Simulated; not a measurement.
# Nb2Si2O: one candidate of a structure search

Aim: relax a trial structure of Nb2Si2O and see where it ends.

Program: an electronic-structure code. Level of theory: DFT PBE, scalar-relativistic, plane waves, PAW. These are calculated values, not measurements.

1 further run of the same task is left out (set aside as unsound or not needed).

**1. The system as given**

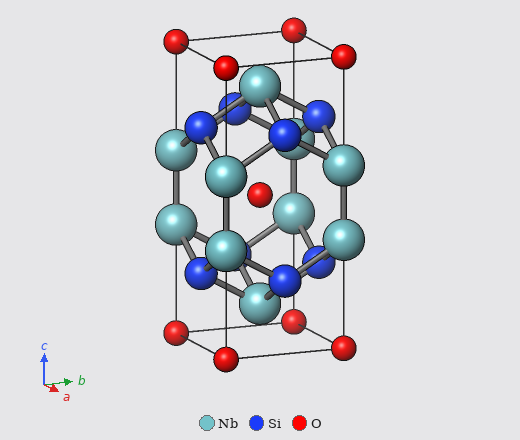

The starting structure, seen slightly off an axis (niobium teal, silicon blue, oxygen red). Atoms on the faces are drawn again on the opposite ones. The cell drawn here is the conventional one.

Structure file:

```cif
data_structure
_symmetry_space_group_name_H-M 'P 1'
_symmetry_Int_Tables_number 1
_cell_length_a 5.3245
_cell_length_b 5.3245
_cell_length_c 5.3245
_cell_angle_alpha 137.078
_cell_angle_beta 137.078
_cell_angle_gamma 62.318
_cell_volume 69.16
loop_
_atom_site_label
_atom_site_type_symbol
_atom_site_fract_x
_atom_site_fract_y
_atom_site_fract_z
_atom_site_occupancy
Nb1 Nb 0.37260 0.37260 0.00000 1
Nb2 Nb 0.62740 0.62740 0.00000 1
Si1 Si 0.75000 0.25000 0.50000 1
Si2 Si 0.25000 0.75000 0.50000 1
O1 O 0.00000 0.00000 0.00000 1
```

A structure generator made this guess: species swapped into a database cell of ErSi2Os2 (I4/mmm, No. 139), with O on the Er sites, Nb on the Si sites and Si on the Os sites. The dimensions are guesses.

**2. The guess as it stands, on a coarse mesh**

File input.yaml:

```yaml
crystal:
  lattice:
    - [-1.94804712, 1.94804712, 4.55632861]
    - [1.94804712, -1.94804712, 4.55632861]
    - [1.94804712, 1.94804712, -4.55632861]
  atoms:
    - { symbol: Nb, position: [0.37259999, 0.37259999, 0.0] }
    - { symbol: Nb, position: [0.62740001, 0.62740001, 0.0] }
    - { symbol: Si, position: [0.75, 0.25, 0.5] }
    - { symbol: Si, position: [0.25, 0.75, 0.5] }
    - { symbol: O, position: [0.0, 0.0, 0.0] }
basis:
  ecutwfc: 420
kpoints:
  mp_grid: { grid: [6, 6, 6] }
hamiltonian:
  xc: pbe
scf:
  occupations: { method: gaussian, width: 0.1 }
  lower_state_search: "off"
output:
  forces: true
  stress: true
  eigenvalues: true
```

Run with:

```console
dft run input.yaml --threads 1 --pin off --max-ram 2560MiB --backend cpu --events-out ev --progress --plain --runs-dir out
```

Output (excerpt; [...] marks lines left out):

```text
Warning: RAYON_NUM_THREADS=1 ignored (pool sized by the plan → 1); use --threads N
[...]
Pseudopotentials: kind: paw
Pseudopotential: Nb, paw, valence charge 13, recommended cutoff 420 eV (normal), Nb.paw
Pseudopotential: Si, paw, valence charge 4, recommended cutoff 420 eV (normal), Si.paw
Pseudopotential: O, paw, valence charge 6, recommended cutoff 420 eV (normal), O.paw
Functional definition: PBE
[...]
Crystal: 5 atoms, lattice volume = 69.163 Å³
Basis set: ecut = 420 eV, 1347 PW (Γ), exchange–correlation on 72×72×72 points (8 copies of the dense FFT grid, shifted against one another)
Bands: 25, of which v1, the nominal top of the filled ones, is band 20 counted from 1 (19 counted from 0)
Symmetry: 16 space group operations
[...]
SCF converged after 7 iterations
Free energy (F): -10933.531888 eV
[...]
E sigma→0 (E₀):  -10933.525797 eV
Entropy (-TS):   -0.012183 eV (-2.437 meV/atom)
Fermi energy:    13.970299 eV
[...]
--- Forces (eV/Å), atoms counted from 1 ---
  atom   1  Nb    -0.00000000    -0.00000000     3.60196904
  atom   2  Nb     0.00000000    -0.00000000    -3.60196904
  atom   3  Si     0.00000000    -0.00000000     0.00000000
  atom   4  Si     0.00000000     0.00000000     0.00000000
  atom   5  O     -0.00000000     0.00000000     0.00000000
[...]
--- Stress (GPa, compression-positive) ---
       46.746496       0.000000      -0.000000
        0.000000      46.746496       0.000000
        0.000000       0.000000      54.836955
  P = ⅓ Tr σ = 49.4433 GPa (494.433 kbar)
--- Band table (eV; the first three rows and the last of 30) ---
[... band rows left out ...]
[...]
```

It took 2.7 s on 1 thread of AMD EPYC 7R43 (Zen 3), shared host; peak memory 0.42 GiB.

From the probe: pressure 49.4 GPa, largest force 3.60 eV/Å, gap on this mesh none (metal). A cheap, loose relaxation comes first.

(Part 1 of 3 ends here.)
